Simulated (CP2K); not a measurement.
# PM6 run of CH2FNOSi (SMILES O=C=N[SiH2]F)

What is the vertical ionisation energy of CH2FNOSi at PM6? 

The results are computed with CP2K 2026.2.

2 further runs of the same task are left out: 1 that didn't finish, 1 set aside as unsound or not needed. Runs told in other sessions of the task aren't counted.

### Step 1. The system as given

The species is CH2FNOSi (7 atoms), meant as a singlet with charge 0. SMILES: `O=C=N[SiH2]F`. The coordinates come from a PBE0-D4/def2-TZVP relaxation. This is one conformer, not always the lowest.

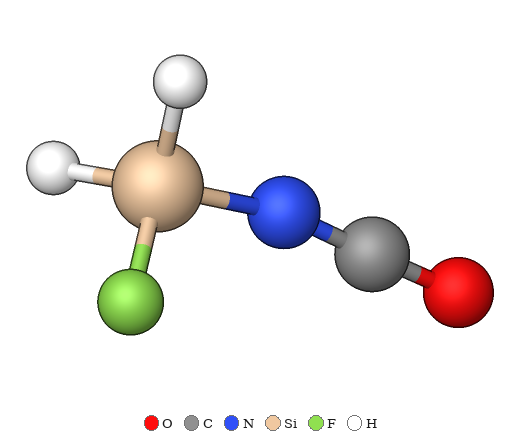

The structure, seen from a chosen angle (oxygen red, carbon grey, nitrogen blue, silicon light orange, fluorine green, hydrogen white).

### Step 2. The energy at PM6

Contents of molecule.xyz:

```xyz
7

O     -0.573800    -2.908000    -0.552000
C     -0.306900    -1.816900    -0.256100
N     -0.019000    -0.706200     0.076100
Si     0.212100     0.968300     0.188900
F     -0.420200     1.671000    -1.091000
H     -0.490300     1.470300     1.384800
H      1.659300     1.253600     0.203700
```

Contents of mol.inp:

```
&GLOBAL
   PROJECT mol
   RUN_TYPE ENERGY
   PRINT_LEVEL MEDIUM
&END GLOBAL

&FORCE_EVAL
   METHOD QS
   &DFT
      CHARGE 0
      MULTIPLICITY 1
      &QS
         METHOD PM6
         EPS_DEFAULT 1.0E-10
         &SE
            &COULOMB
               CUTOFF [angstrom] 50
               RC_RANGE [angstrom] 0
            &END COULOMB
            &EXCHANGE
               CUTOFF [angstrom] 50
               RC_RANGE [angstrom] 0
            &END EXCHANGE
         &END SE
      &END QS
      &POISSON
         PERIODIC NONE
         POISSON_SOLVER ANALYTIC
      &END POISSON
      &SCF
         SCF_GUESS ATOMIC
         EPS_SCF 1.0E-06
         MAX_SCF 40
         &OT ON
            MINIMIZER DIIS
            PRECONDITIONER FULL_ALL
         &END OT
         &OUTER_SCF
            EPS_SCF 1.0E-06
            MAX_SCF 5
         &END OUTER_SCF
      &END SCF
      &PRINT
         &MOMENTS
            PERIODIC F
            REFERENCE COM
            MAX_MOMENT 1
         &END MOMENTS
         &MO_CUBES
            NLUMO 5
            NHOMO -1
            WRITE_CUBE F
         &END MO_CUBES
         &HIRSHFELD OFF
         &END HIRSHFELD
      &END PRINT
   &END DFT
   &SUBSYS
      &CELL
         ABC [angstrom] 12.2 14.6 12.5
         PERIODIC NONE
      &END CELL
      &TOPOLOGY
         COORD_FILE_NAME molecule.xyz
         COORD_FILE_FORMAT XYZ
         &CENTER_COORDINATES
         &END CENTER_COORDINATES
      &END TOPOLOGY
   &END SUBSYS
&END FORCE_EVAL
```

Run with:

```bash
$ OMP_NUM_THREADS=1 cp2k.psmp -i mol.inp -o mol.out
```

Log:

```text
CP2K| version string:                                       CP2K version 2026.2
[...]
 GLOBAL| Method name                                                        CP2K
[...]
 GLOBAL| Run type                                                         ENERGY
[...]
                             - Atoms:                                          7
[...]
                             - Spherical basis functions:                     27
[...]
 Number of electrons:                                                         28
[...]
     1 OT DIIS     0.15E+00    0.0     0.40701774       -37.3475795565 -3.73E+01
[...]
     4 OT DIIS     0.15E+00    0.0     0.00000033       -42.9012409337 -1.94E-10
  *** SCF run converged in     4 steps ***
  Core-core repulsion energy [eV]:                           1661.12861625249411
  Core Hamiltonian energy [eV]:                             -1932.58846239477407
  Two-electron integral energy [eV]:                        -1791.88457765694420
  Electronic energy [eV]:                                   -2828.53075122324617
  Total energy [eV]:                                        -1167.40213497075183
  Atomic reference energy [eV]:                              1161.29146256735316
  Heat of formation [kcal/mol]:                              -140.91546440834915
[...]
 SE_DIPOLE| Moment [Debye]         -0.63590412      -0.47874645      -1.06583767
 SE_DIPOLE| Derivative [a.u.]       0.00000000       0.00000000       0.00000000
 *** WARNING in qs_scf_post_se.F:140 :: Printing of MO cube files not ***
 *** implemented for Semi-Empirical method.                           ***
 ENERGY| Total FORCE_EVAL ( QS ) energy [hartree]            -42.901240933745406
[...]
```

Run time: 0.6 s. Hardware: 1 thread of Arm Neoverse V1, shared host.

### Step 3. The doublet cation at the same level

molecule.xyz is that of step 2.

Contents of mol.inp:

```
&GLOBAL
  PROJECT mol
  RUN_TYPE ENERGY
  PRINT_LEVEL MEDIUM
&END GLOBAL

&FORCE_EVAL
  METHOD QUICKSTEP
  &DFT
    CHARGE 1
    MULTIPLICITY 2
    UKS T
    &QS
      METHOD PM6
      EPS_DEFAULT 1.0E-10
      &SE
        &COULOMB
          CUTOFF [angstrom] 50
          RC_RANGE [angstrom] 0
        &END COULOMB
        &EXCHANGE
          CUTOFF [angstrom] 50
          RC_RANGE [angstrom] 0
        &END EXCHANGE
      &END SE
    &END QS
    &POISSON
      PERIODIC NONE
      POISSON_SOLVER ANALYTIC
    &END POISSON
    &SCF
      SCF_GUESS ATOMIC
      EPS_SCF 1.0E-06
      MAX_SCF 40
      &OT
        MINIMIZER DIIS
        PRECONDITIONER FULL_ALL
      &END OT
      &OUTER_SCF
        EPS_SCF 1.0E-06
        MAX_SCF 5
      &END OUTER_SCF
    &END SCF
    &PRINT
      &MOMENTS
        PERIODIC F
        REFERENCE COM
        MAX_MOMENT 1
      &END MOMENTS
      &MO_CUBES
        NLUMO 5
        NHOMO -1
        WRITE_CUBE F
      &END MO_CUBES
      &HIRSHFELD OFF
      &END HIRSHFELD
    &END PRINT
  &END DFT
  &SUBSYS
    &CELL
      ABC 12.2 14.6 12.5
      PERIODIC NONE
    &END CELL
    &TOPOLOGY
      COORD_FILE_NAME molecule.xyz
      COORD_FILE_FORMAT XYZ
      &CENTER_COORDINATES
      &END CENTER_COORDINATES
    &END TOPOLOGY
  &END SUBSYS
&END FORCE_EVAL
```

Run with:

```bash
$ OMP_NUM_THREADS=1 cp2k.psmp mol.inp > mol.out
```

Log:

```text
CP2K| version string:                                       CP2K version 2026.2
[...]
 GLOBAL| Method name                                                        CP2K
[...]
 GLOBAL| Run type                                                         ENERGY
[...]
                             - Atoms:                                          7
[...]
                             - Spherical basis functions:                     27
[...]
 Number of electrons:                                                         14
[...]
     1 OT DIIS     0.15E+00    0.0     0.20041282       -37.0093249149 -3.70E+01
[...]
    22 OT DIIS     0.15E+00    0.0     0.00000054       -42.5091786462  2.88E-10
  *** SCF run converged in    22 steps ***
  Core-core repulsion energy [eV]:                           1661.12861625249411
  Core Hamiltonian energy [eV]:                             -1896.74972420949553
  Two-electron integral energy [eV]:                        -1842.22493922276408
  Electronic energy [eV]:                                   -2817.86219382087802
  Total energy [eV]:                                        -1156.73357756838345
  Atomic reference energy [eV]:                              1161.29146256735316
  Heat of formation [kcal/mol]:                               105.10733335866840
[...]
 SE_DIPOLE| Moment [Debye]         -2.16019047      -2.33753723      -3.49364050
 SE_DIPOLE| Derivative [a.u.]       0.00000000       0.00000000       0.00000000
 *** WARNING in qs_scf_post_se.F:140 :: Printing of MO cube files not ***
 *** implemented for Semi-Empirical method.                           ***
 ENERGY| Total FORCE_EVAL ( QS ) energy [hartree]            -42.509178646189312
[...]
```

Wall time 1.9 s (1 thread of Arm Neoverse V1, shared host).

### Step 4. Results

Level: PM6.

```
                                          quantity            value
                    singlet CH2FNOSi: total energy     -42.90124 Eh
                   singlet CH2FNOSi: dipole moment           1.33 D
               singlet CH2FNOSi: heat of formation  -140.9 kcal/mol
                      doublet cation: total energy     -42.50918 Eh
                 doublet cation: heat of formation   105.1 kcal/mol
vertical ionisation energy (to the doublet cation)        10.669 eV
```

What this shows: The vertical ionisation energy comes to 10.67 eV (246 kcal/mol).
